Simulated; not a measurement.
# Calculations on H₄CO

## 1. Relaxation

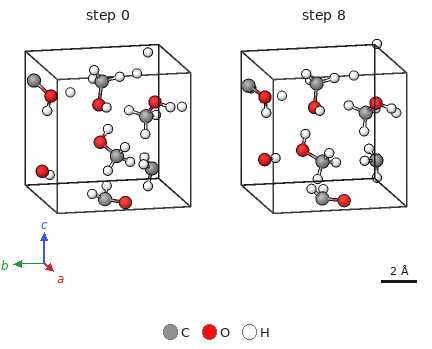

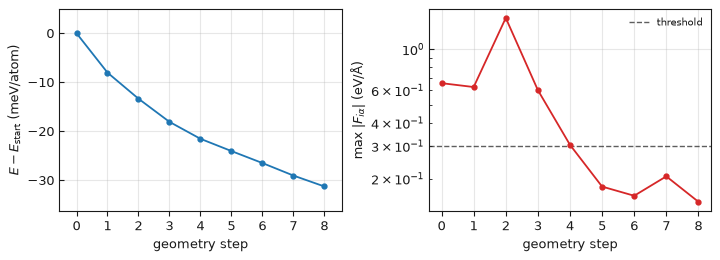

First and last geometry of a relaxation of an amorphous cell of composition H4CO, with the history of the run. A ball-and-stick model of the cell of the calculation (origin shifted), seen from a free direction.

The cell holds 6 CH3OH. The run prepares the start of a later molecular dynamics calculation, from a guessed geometry.

These are results of DFT PBE-D3(BJ), scalar-relativistic, plane waves, PAW, not measurements. Settings: plane-wave cutoff 420 eV; k-point mesh 1 × 1 × 1; occupations fermi dirac; smearing width 0.02 eV; no spin polarisation; atoms relaxed in a fixed cell; force threshold 0.3 eV/Å; at most 15 steps.

> Read the history and describe the run.

It converged. The largest move is that of an H atom, 1.30 Å along [−2 2 −1]. By element the largest moves are H 1.30 Å, O 0.94 Å, C 0.70 Å. The cell doesn't change. Some distances before and after: H–O 0.970 → 0.987 Å, C–O 1.423 → 1.435 Å, C–H 1.097 → 1.106 Å. Bond angles that change, for instance: C–O–H 107.4° → 110.6°. The energy falls by 31.3 meV per atom in 8 geometry steps. The largest force component goes from 0.66 to 0.15 eV/Å.

```csv
step,"E − E(0), meV/atom","largest force component, eV/Å"
0,0.00,0.6571
1,-8.03,0.6263
2,-13.35,1.4785
3,-18.08,0.6024
4,-21.54,0.3052
5,-24.04,0.1816
6,-26.48,0.1620
7,-29.03,0.2063
8,-31.26,0.1504
```

Limits of the set-up: the periodic images lie only 8.1 Å apart, so the values are limited by the cell's size.

## 2. Dynamics

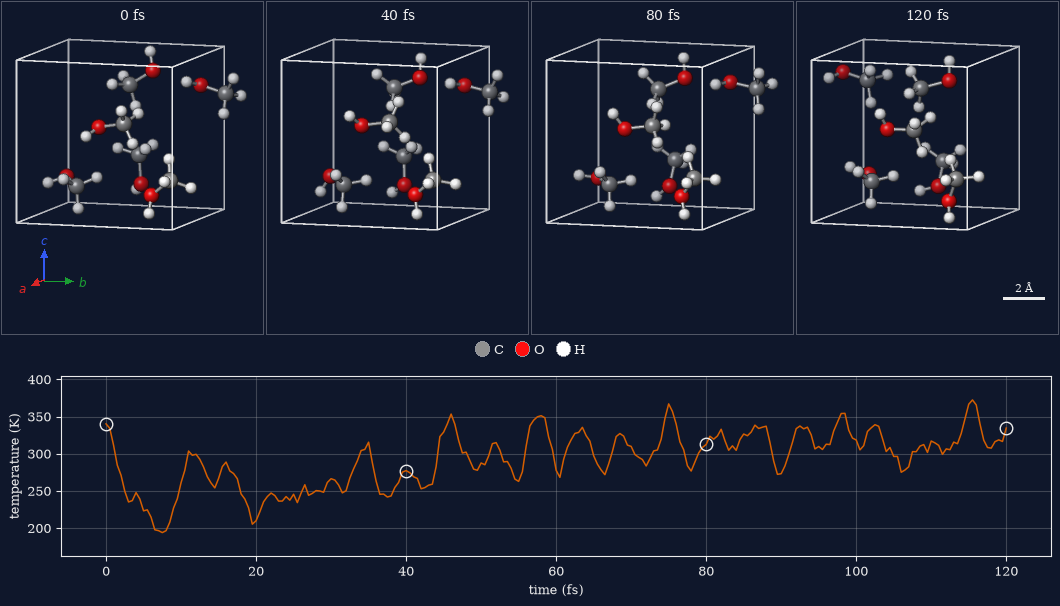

Molecular dynamics of a periodic cell with 6 CH3OH at 0.611 g/cm³, 120 fs long. Frames and the history of the run. The picture is a ball-and-stick view of the simulation cell, seen slightly off an axis. Atoms that leave the cell re-enter on the other side.

Level of theory: DFT PBE-D3(BJ), scalar-relativistic, plane waves, PAW. Run with plane-wave cutoff 420 eV; k-point mesh 1 × 1 × 1; Fermi-Dirac smearing 0.02 eV; Langevin thermostat (NVT); set temperature 350 K; time step 0.5 fs; friction 0.02 per fs.

Q: What do the frames and curves show?

A: The mean temperature in the second half is 315 K (standard deviation 22 K). The potential energy still changes at the end, so equilibrium isn't shown. The potential energy in the second half lies on average 30.6 meV per atom above the first frame. In the second half of the run the atoms are, in the root-mean-square, this far from where they began (common drift taken out): H 0.93 Å, O 0.40 Å, C 0.35 Å. The heavy atoms stay within a fraction of a molecule's size of their starting places, while the hydrogen atoms travel further, as molecules turn; so short a run doesn't tell a liquid from a solid.

Limits of the set-up: the periodic images lie only 8.1 Å apart, so the values are limited by the cell's size.

Cost: 9.7 min on 1 thread of Arm Neoverse V1, on a shared host, peak memory 0.43 GiB.

## 3. Dynamics

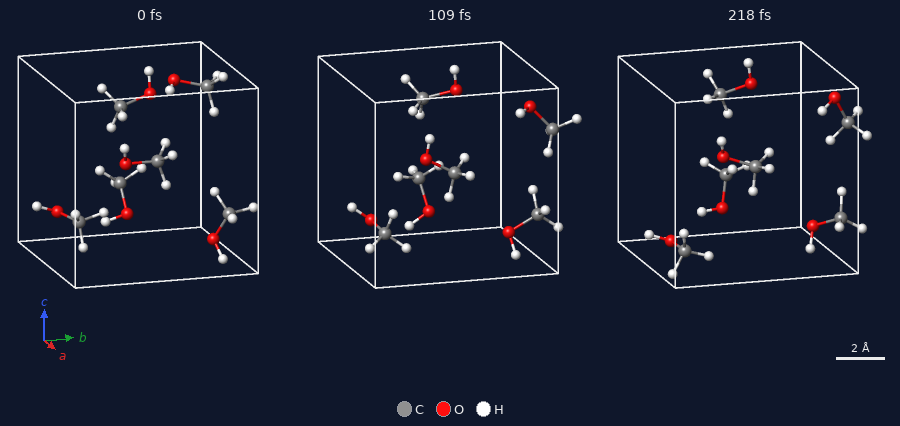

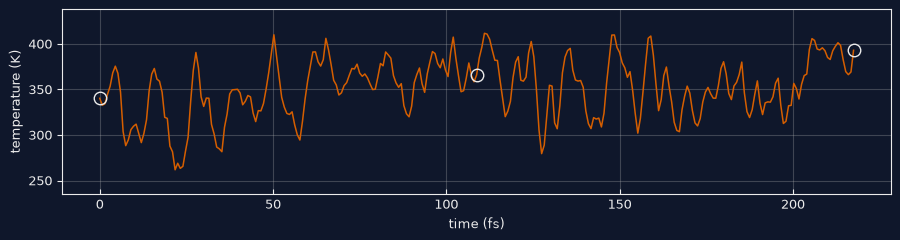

Molecular dynamics of a periodic cell with 6 CH3OH at 0.611 g/cm³, 218 fs long. It starts from the last geometry of an earlier run, with fresh velocities. Frames and the history of the run. The picture is a ball-and-stick view of the simulation cell, seen slightly off an axis. Atoms that leave the cell re-enter on the other side.

These are results of an electronic-structure code, DFT PBE-D3(BJ), scalar-relativistic, plane waves, PAW, not measurements. Set-up: plane-wave cutoff 420 eV; k-point mesh 1 × 1 × 1; Fermi-Dirac smearing 0.02 eV; Langevin thermostat (NVT); set temperature 350 K; time step 0.75 fs; friction 0.01 per fs.

The input:
```yaml
crystal:
  lattice:
    - [8.054832, 0.0, 0.0]
    - [0.0, 8.054832, 0.0]
    - [0.0, 0.0, 8.054832]
  atoms:
    - { symbol: C, position: [0.6907472, 0.54186864, 0.56179582] }
    - { symbol: O, position: [0.68450759, 0.36875406, 0.55852573] }
    - { symbol: H, position: [0.80940054, 0.58611527, 0.61956042] }
    - { symbol: H, position: [0.74738185, 0.3433283, 0.65883317] }
    - { symbol: H, position: [0.6826311, 0.59034417, 0.42689803] }
    - { symbol: H, position: [0.59394093, 0.6148793, 0.63055225] }
    - { symbol: C, position: [0.44581398, 0.18843601, 0.20039656] }
    - { symbol: O, position: [0.2902351, 0.11873854, 0.22221167] }
    - { symbol: H, position: [0.44018666, 0.32529065, 0.23846077] }
    - { symbol: H, position: [0.30242171, 0.0024456, 0.26301054] }
    - { symbol: H, position: [0.54929116, 0.13652592, 0.27006795] }
    - { symbol: H, position: [0.48883966, 0.19772832, 0.07128856] }
    - { symbol: C, position: [0.02684296, 0.02088665, 0.76225718] }
    - { symbol: O, position: [-0.01306409, -0.14847883, 0.79931671] }
    - { symbol: H, position: [-0.0848884, 0.11165979, 0.7841168] }
    - { symbol: H, position: [0.09215342, -0.20423363, 0.77421808] }
    - { symbol: H, position: [0.13366653, 0.07383582, 0.83588171] }
    - { symbol: H, position: [0.05043847, 0.05079247, 0.62722116] }
    - { symbol: C, position: [0.0792707, 0.52700558, 0.29217962] }
    - { symbol: O, position: [0.19115424, 0.53101899, 0.15318087] }
    - { symbol: H, position: [0.09697964, 0.63988944, 0.3683168] }
    - { symbol: H, position: [0.19068719, 0.41315748, 0.12030434] }
    - { symbol: H, position: [-0.05114201, 0.54220192, 0.26126896] }
    - { symbol: H, position: [0.0913816, 0.41319435, 0.37075824] }
    - { symbol: C, position: [0.30980896, 0.45859522, 0.76663301] }
    - { symbol: O, position: [0.27811262, 0.62990496, 0.81580921] }
    - { symbol: H, position: [0.44012168, 0.42761628, 0.74884286] }
    - { symbol: H, position: [0.26568538, 0.62683277, 0.93499115] }
    - { symbol: H, position: [0.25122735, 0.3748175, 0.85691556] }
    - { symbol: H, position: [0.25084192, 0.42621205, 0.64234841] }
    - { symbol: C, position: [0.87967439, 0.87397802, 0.29880199] }
    - { symbol: O, position: [0.81574082, 0.80699017, 0.1521217] }
    - { symbol: H, position: [0.81165118, 0.8159414, 0.40532116] }
    - { symbol: H, position: [0.89289001, 0.83536113, 0.06116853] }
    - { symbol: H, position: [1.00684179, 0.85171654, 0.30667641] }
    - { symbol: H, position: [0.8583347, 1.01321475, 0.31720075] }
basis:
  ecutwfc: 420.0
kpoints:
  mp_grid: { grid: [1, 1, 1] }
hamiltonian:
  xc: pbe
  dispersion: d3bj
scf:
  occupations: { method: fermi_dirac, width: 0.02 }
  lower_state_search: "off"
md:
  timestep: 0.75
  n_steps: 290
  ensemble: nvt_langevin
  temperature: 350.0
  initial_velocities: maxwell_boltzmann
  seed: 401211
  friction: 0.01
```

Command:
```bash
dft run input.yaml --threads 1 --pin off --max-ram 3072MiB --backend cpu --events-out ev --progress --plain --runs-dir out
```

Describe the run.

Answer. Root-mean-square distances from the starting positions over the second half, with the common drift of all atoms taken out: H 1.16 Å, C 0.82 Å, O 0.69 Å. The heavy atoms stay within a fraction of a molecule's size of their starting places; so short a run doesn't tell a liquid from a solid. The mean temperature in the second half is 356 K (standard deviation 30 K). The potential energy in the second half lies on average 1.1 meV per atom below the first frame.

Limits of the set-up: the periodic images lie only 8.1 Å apart, so the values are limited by the cell's size.
